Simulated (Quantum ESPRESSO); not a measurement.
# 1T-SnI2, 2 layers, AA stacking: a series in the field along the normal, part 3 of 4

What law, if any, do the results for 1T-SnI2, 2 layers, AA stacking follow against the field along the normal?

Quantum ESPRESSO 7.5; plane-wave DFT, PBE, GBRV ultrasoft pseudopotentials.

So far. Step 2 (Variable-cell relaxation of the reference):  The last row is no step: it is a fresh SCF in the final cell with a new plane-wave basis, +53 meV from the row before, a sign that the cell is biased by the basis (Pulay stress).

### 5. Bands along a path, 0 V/Å

Bands along a path place the edges.

The input, m0.bands.in:

```
&control
  prefix = 'm0.bands'
  outdir = './out'
  pseudo_dir = './pseudo'
  calculation = 'bands'
  tefield = .true.
  dipfield = .true.
/
&system
  ibrav = 0
  nat = 6
  ntyp = 2
  ecutwfc = 40
  ecutrho = 200
  occupations = 'smearing'
  smearing = 'fd'
  degauss = 0.002
  edir = 3
  emaxpos = 0.97
  eopreg = 0.04
  eamp = 0.0
  nbnd = 34
/
&electrons
  conv_thr = 1e-07
  mixing_beta = 0.4
  electron_maxstep = 120
  mixing_mode = 'local-TF'
/
ATOMIC_SPECIES
  I   126.9045  i_pbe_v1.uspp.F.UPF
  Sn  118.7100  sn_pbe_v1.4.uspp.F.UPF
CELL_PARAMETERS angstrom
  4.41820882500000 0.00000000000000 0.00000000000000
  -2.20910441200000 3.82628108100000 0.00000000000000
  0.00000000000000 0.00000000000000 23.77770876400000
ATOMIC_POSITIONS crystal
  I   0.666666666700 0.333333333300 0.270734707100
  Sn  0.000000000000 0.000000000000 0.350836921900
  I   0.333333333300 0.666666666700 0.430839888000
  I   0.666666666700 0.333333333300 0.569160112000
  Sn  0.000000000000 0.000000000000 0.649163078100
  I   0.333333333300 0.666666666700 0.729265292900
K_POINTS crystal_b
4
  0.0000000000 0.0000000000 0.0000000000 10
  0.5000000000 0.0000000000 0.0000000000 10
  0.3333333333 0.3333333333 0.0000000000 10
  0.0000000000 0.0000000000 0.0000000000 1
```

Launch:

```console
> cp -r out/m0.scf.save out/m0.bands.save
> cp out/m0.scf.xml out/m0.bands.xml
> OMP_NUM_THREADS=1 mpirun -n 4 pw.x -nk 4 -in m0.bands.in > m0.bands.out
```

What it wrote:

```text
[banner, memory and clock lines left out]
Program PWSCF v.7.5 starts

          URL

     Presently no symmetry can be used with electric field

     Atomic positions and unit cell read from directory:
     ./out/m0.bands.save/

     G-vector sticks info

     bravais-lattice index     =            0
     lattice parameter (alat)  =       8.3492  a.u.
     unit-cell volume          =    2712.6247 (a.u.)^3
     number of atoms/cell      =            6
     number of atomic types    =            2
     number of electrons       =        56.00
     number of Kohn-Sham states=           34
     kinetic-energy cutoff     =      40.0000  Ry
     charge density cutoff     =     200.0000  Ry
     Exchange-correlation=  SLA  PW   PBX  PBC
                           (   1   4   3   4   0   0   0)

     celldm(1)=   8.349205  celldm(2)=   0.000000  celldm(3)=   0.000000
     celldm(4)=   0.000000  celldm(5)=   0.000000  celldm(6)=   0.000000

     crystal axes: (cart. coord. in units of alat)
               a(1) = (   1.000000   0.000000   0.000000 )
               a(2) = (  -0.500000   0.866025   0.000000 )
               a(3) = (   0.000000   0.000000   5.381753 )

     reciprocal axes: (cart. coord. in units 2 pi/alat)
               b(1) = (  1.000000  0.577350 -0.000000 )
               b(2) = (  0.000000  1.154701  0.000000 )
               b(3) = (  0.000000 -0.000000  0.185813 )

     PseudoPot. # 1 for I  read from file:
     ./pseudo/i_pbe_v1.uspp.F.UPF
     Pseudo is Ultrasoft + core correction, Zval =  7.0
     Generated by new atomic code, or converted to UPF format
     Using radial grid of  893 points,  6 beta functions with:
                l(1) =   0
                l(2) =   0
                l(3) =   1
                l(4) =   1
                l(5) =   2
                l(6) =   2
     Q(r) pseudized with  8 coefficients,  rinner =    1.500   1.500   1.500
                                                       1.500   1.500

     PseudoPot. # 2 for Sn read from file:
     ./pseudo/sn_pbe_v1.4.uspp.F.UPF
     Pseudo is Ultrasoft + core correction, Zval = 14.0
     Generated by new atomic code, or converted to UPF format
     Using radial grid of  891 points,  6 beta functions with:
                l(1) =   0
                l(2) =   0
                l(3) =   1
                l(4) =   1
                l(5) =   2
                l(6) =   2
     Q(r) pseudized with  8 coefficients,  rinner =    1.350   1.350   1.350
                                                       1.350   1.350

     atomic species   valence    mass     pseudopotential
     I                 7.00   126.90450     I ( 1.00)
     Sn               14.00   118.71000     Sn( 1.00)

     No symmetry found

   Cartesian axes

     site n.     atom                  positions (alat units)
         1        I      tau(   1) = (   0.5000000   0.2886751   1.4570273  )
         2        Sn     tau(   2) = (   0.0000000   0.0000000   1.8881177  )
         3        I      tau(   3) = (   0.0000000   0.5773503   2.3186739  )
         4        I      tau(   4) = (   0.5000000   0.2886751   3.0630792  )
         5        Sn     tau(   5) = (   0.0000000   0.0000000   3.4936354  )
         6        I      tau(   6) = (   0.0000000   0.5773503   3.9247257  )

     number of k points=    31  Fermi-Dirac smearing, width (Ry)=  0.0020
                       cart. coord. in units 2pi/alat
        k(    1) = (   0.0000000   0.0000000   0.0000000), wk =   0.0645161
        k(    2) = (   0.0500000   0.0288675   0.0000000), wk =   0.0645161
        k(    3) = (   0.1000000   0.0577350   0.0000000), wk =   0.0645161
        k(    4) = (   0.1500000   0.0866025   0.0000000), wk =   0.0645161
        k(    5) = (   0.2000000   0.1154701   0.0000000), wk =   0.0645161
        k(    6) = (   0.2500000   0.1443376   0.0000000), wk =   0.0645161
        k(    7) = (   0.3000000   0.1732051   0.0000000), wk =   0.0645161
        k(    8) = (   0.3500000   0.2020726   0.0000000), wk =   0.0645161
        k(    9) = (   0.4000000   0.2309401   0.0000000), wk =   0.0645161
        k(   10) = (   0.4500000   0.2598076   0.0000000), wk =   0.0645161
        k(   11) = (   0.5000000   0.2886751   0.0000000), wk =   0.0645161
        k(   12) = (   0.4833333   0.3175426   0.0000000), wk =   0.0645161
        k(   13) = (   0.4666667   0.3464102   0.0000000), wk =   0.0645161
        k(   14) = (   0.4500000   0.3752777   0.0000000), wk =   0.0645161
        k(   15) = (   0.4333333   0.4041452   0.0000000), wk =   0.0645161
        k(   16) = (   0.4166667   0.4330127   0.0000000), wk =   0.0645161
        k(   17) = (   0.4000000   0.4618802   0.0000000), wk =   0.0645161
        k(   18) = (   0.3833333   0.4907477   0.0000000), wk =   0.0645161
        k(   19) = (   0.3666667   0.5196152   0.0000000), wk =   0.0645161
        k(   20) = (   0.3500000   0.5484828   0.0000000), wk =   0.0645161
        k(   21) = (   0.3333333   0.5773503   0.0000000), wk =   0.0645161
        k(   22) = (   0.3000000   0.5196152   0.0000000), wk =   0.0645161
        k(   23) = (   0.2666667   0.4618802   0.0000000), wk =   0.0645161
        k(   24) = (   0.2333333   0.4041452   0.0000000), wk =   0.0645161
        k(   25) = (   0.2000000   0.3464102   0.0000000), wk =   0.0645161
        k(   26) = (   0.1666667   0.2886751   0.0000000), wk =   0.0645161
        k(   27) = (   0.1333333   0.2309401   0.0000000), wk =   0.0645161
        k(   28) = (   0.1000000   0.1732051   0.0000000), wk =   0.0645161
        k(   29) = (   0.0666667   0.1154701   0.0000000), wk =   0.0645161
        k(   30) = (   0.0333333   0.0577350   0.0000000), wk =   0.0645161
        k(   31) = (   0.0000000   0.0000000   0.0000000), wk =   0.0645161

     Dense  grid:   129605 G-vectors     FFT dimensions: (  40,  40, 216)

     Smooth grid:    92749 G-vectors     FFT dimensions: (  36,  36, 192)

     Check: negative core charge=   -0.000002

     The potential is recalculated from file :
     ./out/m0.bands.save/charge-density

     negative rho (up, down):  5.583E-05 0.000E+00

     Adding external electric field

     Computed dipole along edir(3) :
        Dipole                0.0000 Ry au,          0.0001 Debye
        Dipole field          0.0000 Ry au,

        Potential amp.       -0.0000 Ry
        Total length         43.1360 bohr

     Starting wfcs are   34 randomized atomic wfcs

     Band Structure Calculation
     Davidson diagonalization with overlap

     ethr =  1.79E-10,  avg # of iterations = 31.4

     End of band structure calculation

          k = 0.0000 0.0000 0.0000 ( 11713 PWs)   bands (ev):

[...]
-20.7814 -20.7810 -20.7709 -20.7706 -20.7688 -20.7685 -20.7639 -20.7636
   -20.7624 -20.7621 -11.7190 -11.6672 -11.5874 -11.5624  -6.3091  -6.2848
    -3.5703  -3.3555  -2.5559  -2.2034  -2.0984  -1.9856  -1.5977  -1.3366
    -1.1933  -1.0220  -0.7449  -0.4395   2.7743   2.9832   3.4338   3.4967
     3.7183   3.9440

          k = 0.4833 0.3175 0.0000 ( 11562 PWs)   bands (ev):

   -20.7813 -20.7809 -20.7708 -20.7705 -20.7689 -20.7686 -20.7640 -20.7636
   -20.7624 -20.7621 -11.7172 -11.6658 -11.5866 -11.5619  -6.3082  -6.2849
    -3.5645  -3.3496  -2.5564  -2.2274  -2.1049  -2.0275  -1.5961  -1.3299
    -1.2085  -1.0493  -0.7066  -0.4230   2.8059   2.9944   3.4330   3.5107
     3.6996   3.9461

          k = 0.4667 0.3464 0.0000 ( 11550 PWs)   bands (ev):

   -20.7810 -20.7806 -20.7707 -20.7704 -20.7691 -20.7688 -20.7641 -20.7638
   -20.7625 -20.7621 -11.7118 -11.6615 -11.5841 -11.5605  -6.3058  -6.2852
    -3.5471  -3.3320  -2.5604  -2.2912  -2.1319  -2.1295  -1.5931  -1.3213
    -1.2445  -1.1166  -0.6102  -0.3826   2.8946   3.0241   3.4328   3.5528
     3.6482   3.9525

          k = 0.4500 0.3753 0.0000 ( 11536 PWs)   bands (ev):

   -20.7805 -20.7802 -20.7705 -20.7701 -20.7695 -20.7692 -20.7643 -20.7640
   -20.7625 -20.7622 -11.7029 -11.6546 -11.5802 -11.5584  -6.3022  -6.2859
    -3.5184  -3.3028  -2.5773  -2.3805  -2.2567  -2.1791  -1.5917  -1.3394
    -1.2819  -1.1892  -0.4860  -0.3371   3.0223   3.0630   3.4375   3.5783
     3.6217   3.9640

          k = 0.4333 0.4041 0.0000 ( 11564 PWs)   bands (ev):

   -20.7799 -20.7796 -20.7701 -20.7701 -20.7698 -20.7697 -20.7646 -20.7643
   -20.7626 -20.7622 -11.6911 -11.6456 -11.5754 -11.5561  -6.2980  -6.2874
    -3.4788  -3.2624  -2.6283  -2.4822  -2.3592  -2.2560  -1.5927  -1.4181
    -1.3066  -1.2200  -0.3581  -0.3021   3.1031   3.1551   3.4510   3.5159
     3.7097   3.9832

          k = 0.4167 0.4330 0.0000 ( 11592 PWs)   bands (ev):

   -20.7792 -20.7788 -20.7707 -20.7704 -20.7697 -20.7694 -20.7650 -20.7647
   -20.7627 -20.7623 -11.6768 -11.6350 -11.5701 -11.5542  -6.2939  -6.2897
    -3.4287  -3.2112  -2.7243  -2.5851  -2.4187  -2.3569  -1.5944  -1.5265
    -1.3158  -1.2225  -0.2855  -0.2430   3.1396   3.2287   3.4750   3.5133
     3.8023   4.0146

          k = 0.4000 0.4619 0.0000 ( 11580 PWs)   bands (ev):

   -20.7784 -20.7780 -20.7715 -20.7712 -20.7693 -20.7689 -20.7654 -20.7651
   -20.7627 -20.7624 -11.6606 -11.6234 -11.5652 -11.5531  -6.2930  -6.2905
    -3.3692  -3.1498  -2.8381  -2.6801  -2.4732  -2.4607  -1.6240  -1.5962
    -1.3132  -1.2197  -0.2876  -0.1506   3.1697   3.2155   3.5087   3.5821
     3.8829   4.0646

          k = 0.3833 0.4907 0.0000 ( 11572 PWs)   bands (ev):

   -20.7775 -20.7771 -20.7723 -20.7720 -20.7688 -20.7684 -20.7658 -20.7655
   -20.7628 -20.7625 -11.6435 -11.6120 -11.5613 -11.5536  -6.2971  -6.2885
    -3.3019  -3.0795  -2.9434  -2.7605  -2.5945  -2.5119  -1.6895  -1.6007
    -1.3032  -1.2187  -0.3031  -0.0849   3.1813   3.1901   3.5494   3.6459
     3.9404   4.1321

          k = 0.3667 0.5196 0.0000 ( 11570 PWs)   bands (ev):

   -20.7766 -20.7763 -20.7732 -20.7729 -20.7682 -20.7679 -20.7663 -20.7659
   -20.7629 -20.7626 -11.6263 -11.6021 -11.5591 -11.5557  -6.3013  -6.2878
    -3.2300  -3.0281  -3.0024  -2.8215  -2.7100  -2.5790  -1.7154  -1.6125
    -1.2886  -1.2227  -0.3235  -0.0451   3.1598   3.1981   3.5924   3.6761
     3.9732   4.2002

          k = 0.3500 0.5485 0.0000 ( 11586 PWs)   bands (ev):

   -20.7757 -20.7754 -20.7741 -20.7737 -20.7677 -20.7673 -20.7667 -20.7664
   -20.7630 -20.7626 -11.6106 -11.5964 -11.5589 -11.5586  -6.3048  -6.2881
    -3.1618  -3.0872  -2.9248  -2.8593  -2.8070  -2.6507  -1.7062  -1.6360
    -1.2708  -1.2332  -0.3400  -0.0263   3.1580   3.1925   3.6317   3.6782
     3.9870   4.2475

          k = 0.3333 0.5774 0.0000 ( 11616 PWs)   bands (ev):

   -20.7749 -20.7749 -20.7746 -20.7745 -20.7672 -20.7672 -20.7669 -20.7668
   -20.7630 -20.7627 -11.5991 -11.5990 -11.5599 -11.5596  -6.3063  -6.2885
    -3.1191  -3.1191  -2.8727  -2.8727  -2.8596  -2.6902  -1.6724  -1.6724
    -1.2508  -1.2507  -0.3463  -0.0218   3.1743   3.1743   3.6615   3.6615
     3.9901   4.2636

          k = 0.3000 0.5196 0.0000 ( 11572 PWs)   bands (ev):

   -20.7763 -20.7760 -20.7734 -20.7731 -20.7680 -20.7677 -20.7666 -20.7662
   -20.7629 -20.7626 -11.6333 -11.6066 -11.5580 -11.5526  -6.2976  -6.2837
    -3.1582  -3.1116  -2.9247  -2.8712  -2.7373  -2.5501  -1.7676  -1.5774
    -1.2931  -1.2117  -0.3201  -0.0276   3.1166   3.2339   3.6033   3.6775
     3.9830   4.2110

          k = 0.2667 0.4619 0.0000 ( 11576 PWs)   bands (ev):

   -20.7774 -20.7770 -20.7722 -20.7719 -20.7686 -20.7683 -20.7664 -20.7661
   -20.7627 -20.7624 -11.6963 -11.6517 -11.5660 -11.5440  -6.2664  -6.2608
    -3.1911  -3.0731  -2.8999  -2.8106  -2.5281  -2.3264  -1.8332  -1.5361
    -1.2728  -1.1889  -0.2514  -0.0256   3.0678   3.2650   3.5685   3.6306
     3.9548   4.0946

          k = 0.2333 0.4041 0.0000 ( 11602 PWs)   bands (ev):

   -20.7778 -20.7775 -20.7714 -20.7710 -20.7690 -20.7687 -20.7666 -20.7663
   -20.7628 -20.7625 -11.7815 -11.7211 -11.5900 -11.5495  -6.2121  -6.2117
    -3.1363  -3.0157  -2.7422  -2.7351  -2.3086  -2.0949  -1.7968  -1.5540
    -1.1939  -1.1698  -0.1591  -0.0077   3.0544   3.2361   3.5265   3.5716
     3.8963   3.9635

          k = 0.2000 0.3464 0.0000 ( 11569 PWs)   bands (ev):

   -20.7777 -20.7774 -20.7710 -20.7706 -20.7691 -20.7688 -20.7668 -20.7664
   -20.7634 -20.7631 -11.8815 -11.8075 -11.6294 -11.5708  -6.1431  -6.1399
    -2.9907  -2.8720  -2.6617  -2.5267  -2.1037  -1.8781  -1.6475  -1.5182
    -1.2209  -1.0658  -0.0569   0.0228   3.0608   3.2017   3.3742   3.5357
     3.8253   3.8414

          k = 0.1667 0.2887 0.0000 ( 11569 PWs)   bands (ev):

   -20.7773 -20.7769 -20.7711 -20.7708 -20.7688 -20.7685 -20.7668 -20.7665
   -20.7644 -20.7641 -11.9872 -11.9021 -11.6796 -11.6048  -6.0768  -6.0559
    -2.7803  -2.6320  -2.5036  -2.3204  -1.9376  -1.6814  -1.4431  -1.3910
    -1.2432  -0.9926   0.0454   0.0653   3.0380   3.1745   3.1941   3.4430
     3.7096   3.7592

          k = 0.1333 0.2309 0.0000 ( 11615 PWs)   bands (ev):

   -20.7765 -20.7762 -20.7717 -20.7714 -20.7683 -20.7680 -20.7667 -20.7664
   -20.7655 -20.7652 -12.0889 -11.9953 -11.7342 -11.6457  -6.0271  -5.9751
    -2.5361  -2.3077  -2.2172  -2.1144  -1.8376  -1.5008  -1.2661  -1.2153
    -1.2049  -0.9533   0.1229   0.1261   2.9556   3.0273   3.1020   3.3407
     3.5411   3.6551

          k = 0.1000 0.1732 0.0000 ( 11619 PWs)   bands (ev):

   -20.7758 -20.7755 -20.7727 -20.7723 -20.7676 -20.7672 -20.7670 -20.7667
   -20.7662 -20.7659 -12.1775 -12.0778 -11.7859 -11.6867  -5.9993  -5.9099
    -2.2649  -1.9325  -1.8787  -1.8402  -1.7786  -1.3550  -1.1855  -1.0687
    -1.0497  -0.9370   0.1337   0.1879   2.8325   2.9149   2.9373   3.2300
     3.3693   3.4526

          k = 0.0667 0.1155 0.0000 ( 11629 PWs)   bands (ev):

   -20.7752 -20.7749 -20.7737 -20.7733 -20.7677 -20.7674 -20.7668 -20.7665
   -20.7662 -20.7658 -12.2460 -12.1421 -11.8280 -11.7213  -5.9891  -5.8654
    -2.0657  -1.6608  -1.6281  -1.5093  -1.4400  -1.2542  -1.1051  -0.9665
    -0.9541  -0.9116   0.0060   0.2252   2.6145   2.6975   2.9376   3.1121
     3.2203   3.2379

          k = 0.0333 0.0577 0.0000 ( 11677 PWs)   bands (ev):

   -20.7748 -20.7745 -20.7744 -20.7741 -20.7682 -20.7679 -20.7663 -20.7661
   -20.7660 -20.7658 -12.2891 -12.1829 -11.8555 -11.7443  -5.9878  -5.8407
    -2.0203  -1.4692  -1.2986  -1.1797  -1.1738  -1.1669  -0.9852  -0.9523
    -0.9090  -0.8605  -0.2521   0.2004   2.3453   2.4666   3.0382   3.0459
     3.0882   3.1490

          k = 0.0000 0.0000 0.0000 ( 11713 PWs)   bands (ev):

   -20.7747 -20.7747 -20.7744 -20.7744 -20.7684 -20.7680 -20.7661 -20.7661
   -20.7658 -20.7658 -12.3038 -12.1969 -11.8650 -11.7524  -5.9882  -5.8329
    -2.0175  -1.3998  -1.1324  -1.1324  -1.0472  -1.0472  -0.9262  -0.9262
    -0.8579  -0.8579  -0.4498   0.1666   2.2165   2.3689   3.0316   3.0316
     3.1154   3.1154

     XML data file, pseudopotentials, collected wavefunctions

                                        0.00s GPU  (     270 calls)
```

Run time: 48 s. Hardware: 4 MPI ranks of Arm Neoverse V2, shared host; peak memory 0.55 GiB.

This step gave:

```
valence top, on the run's zero : 0.2252 eV
gap by band count              : 1.991 eV
```

Band numbers count within the set of bands kept for display. The electronic bands at the labelled points (eV, zero at the highest filled level of the SCF mesh; v1 is the highest filled band, c1 the lowest empty one):

| point | v4 | v3 | v2 | v1 | c1 | c2 | c3 | c4 |
| --- | --- | --- | --- | --- | --- | --- | --- | --- |
| Γ | -1.07 | -1.07 | -0.66 | -0.04 | 2.01 | 2.16 | 2.82 | 2.82 |
| M | -1.40 | -1.23 | -0.95 | -0.65 | 2.56 | 2.77 | 3.22 | 3.29 |
| K | -1.46 | -1.46 | -0.56 | -0.23 | 2.96 | 2.96 | 3.45 | 3.45 |
| Γ | -1.07 | -1.07 | -0.66 | -0.04 | 2.01 | 2.16 | 2.82 | 2.82 |

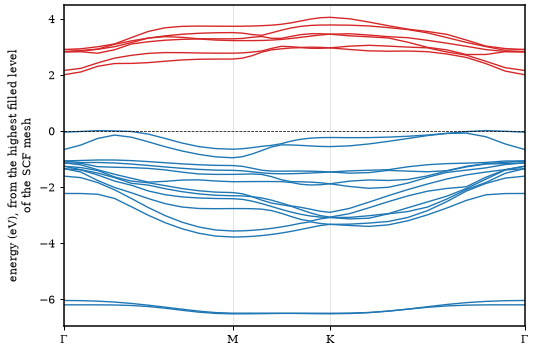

Electronic bands along the path; lines of filled and empty bands in two colours.

Along this path the valence top lies between K and Γ and the conduction bottom at Γ.

### 6. SCF with pw.x, 0.05 V/Å

The input, m1.scf.in:

```
&control
  prefix = 'm1.scf'
  outdir = './out'
  pseudo_dir = './pseudo'
  calculation = 'scf'
  tprnfor = .true.
  tefield = .true.
  dipfield = .true.
/
&system
  ibrav = 0
  nat = 6
  ntyp = 2
  ecutwfc = 40
  ecutrho = 200
  occupations = 'smearing'
  smearing = 'fd'
  degauss = 0.002
  edir = 3
  emaxpos = 0.97
  eopreg = 0.04
  eamp = 0.00097235
  nbnd = 34
/
&electrons
  conv_thr = 1e-09
  mixing_beta = 0.4
  electron_maxstep = 120
  mixing_mode = 'plain'
  startingpot = 'file'
/
ATOMIC_SPECIES
  I   126.9045  i_pbe_v1.uspp.F.UPF
  Sn  118.7100  sn_pbe_v1.4.uspp.F.UPF
CELL_PARAMETERS angstrom
  4.41820882500000 0.00000000000000 0.00000000000000
  -2.20910441200000 3.82628108100000 0.00000000000000
  0.00000000000000 0.00000000000000 23.77770876400000
ATOMIC_POSITIONS crystal
  I   0.666666666700 0.333333333300 0.270734707100
  Sn  0.000000000000 0.000000000000 0.350836921900
  I   0.333333333300 0.666666666700 0.430839888000
  I   0.666666666700 0.333333333300 0.569160112000
  Sn  0.000000000000 0.000000000000 0.649163078100
  I   0.333333333300 0.666666666700 0.729265292900
K_POINTS automatic
  6 6 1 0 0 0
```

Launch:

```console
> cp -r out/m0.scf.save out/m1.scf.save
> OMP_NUM_THREADS=1 mpirun -n 4 pw.x -nk 2 -in m1.scf.in > m1.scf.out
```

What it wrote:

```text
[banner, memory and clock lines left out]
Program PWSCF v.7.5 starts
[...]
number of electrons       =        56.00
     number of Kohn-Sham states=           34
     kinetic-energy cutoff     =      40.0000  Ry
     charge density cutoff     =     200.0000  Ry
[...]
number of k points=    20  Fermi-Dirac smearing, width (Ry)=  0.0020
[...]
Dense  grid:   129605 G-vectors     FFT dimensions: (  40,  40, 216)
[...]
The initial density is read from file :
[...]
negative rho (up, down):  5.583E-05 0.000E+00
[...]
Starting wfcs are   34 randomized atomic wfcs
[...]
negative rho (up, down):  5.543E-05 0.000E+00
[...]
estimated scf accuracy    <       0.00660763 Ry
[...]
negative rho (up, down):  5.544E-05 0.000E+00
[...]
estimated scf accuracy    <       0.04628622 Ry
[...]
negative rho (up, down):  5.551E-05 0.000E+00
[...]
estimated scf accuracy    <       0.00002703 Ry
[...]
negative rho (up, down):  5.561E-05 0.000E+00
[...]
estimated scf accuracy    <       0.00000850 Ry
[...]
negative rho (up, down):  5.565E-05 0.000E+00
[...]
estimated scf accuracy    <       0.00000241 Ry
[...]
negative rho (up, down):  5.571E-05 0.000E+00
[...]
estimated scf accuracy    <       0.00000055 Ry
[...]
negative rho (up, down):  5.574E-05 0.000E+00
[...]
estimated scf accuracy    <       0.00000006 Ry
[...]
negative rho (up, down):  5.578E-05 0.000E+00
[...]
estimated scf accuracy    <       0.00000002 Ry
[...]
negative rho (up, down):  5.579E-05 0.000E+00
[...]
Computed dipole along edir(3) :
        Dipole                0.1031 Ry au,          0.2620 Debye
        Dipole field          0.0005 Ry au,
        E field amplitude [Ha a.u.]:  9.7235E-04
        Potential amp.        0.0427 Ry
        Total length         43.1360 bohr
[...]
the Fermi energy is     1.3423 ev
!    total energy              =    -581.30865189 Ry
     estimated scf accuracy    <          6.1E-10 Ry
     smearing contrib. (-TS)   =      -0.00000000 Ry
     internal energy E=F+TS    =    -581.30865189 Ry
[...]
one-electron contribution =   -1151.93741519 Ry
     hartree contribution      =     595.47899005 Ry
     xc contribution           =    -279.46650046 Ry
     ewald contribution        =     254.61642494 Ry
     electric field correction =      -0.00015123 Ry
     convergence has been achieved in   9 iterations
     negative rho (up, down):  5.579E-05 0.000E+00
[...]
Total force =     0.005270     Total SCF correction =     0.000121
[...]
```

Run time: 45 s. Hardware: 4 MPI ranks; peak memory 0.66 GiB; 3 min of CPU time.

Numbers from this step:

* free energy: -7909.1071 eV
* Fermi energy: 1.342 eV
* dipole along the normal: 0.05455 e·Å
* valence top, on the run's zero: 0.2216 eV
* conduction bottom, on the run's zero: 2.216 eV
* gap by band count: 1.995 eV

(Continued in part 4 of 4.)

[Logs are printed without paths, hosts, clocks, repeated set-up lines and the standing remarks that a program may print on its own settings, such as how far it seeks lower states.]

[Hosts, paths, dates, database ids (printed as entryN), source tags and the programs' standing remarks are cut or masked in the printed files.]

[Maps of the electrostatic potential energy from the unnamed code leave out the sawtooth potential of an applied field or a dipole correction, so their vacuum need not be flat; planar profiles and work functions include it.]
